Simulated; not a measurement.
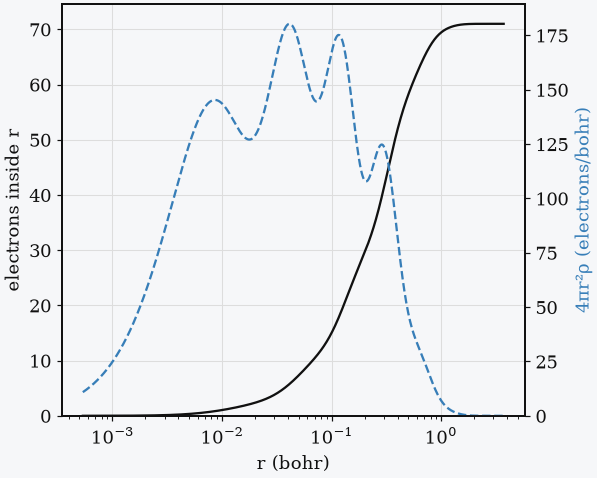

System: the neptunium ion Np²²⁺, configuration [Xe] 4f14 5d2 6p1 (5d3/2: 2, 6p1/2: 1). Computed with the in-house radial solver: Dirac Kohn-Sham, BLYP, spin-unpolarised, spherical densities, point nucleus.

The plot shows the number of electrons inside radius r (solid) and the radial density 4πr²ρ (dashed).

Describe it and give its main numbers.

Answer. The count levels off at 71 electrons. Half of them lie within 0.253 bohr, 90 % within 0.659 bohr and 99 % within 1.18 bohr. The radial density has minima at 0.0178, 0.0732 and 0.207 bohr, where the count stands at 2.1, 10.9 and 30.3; these part the shells that the density resolves.

The run behind this took 0.22 s (wall time) on one thread (processor not recorded).
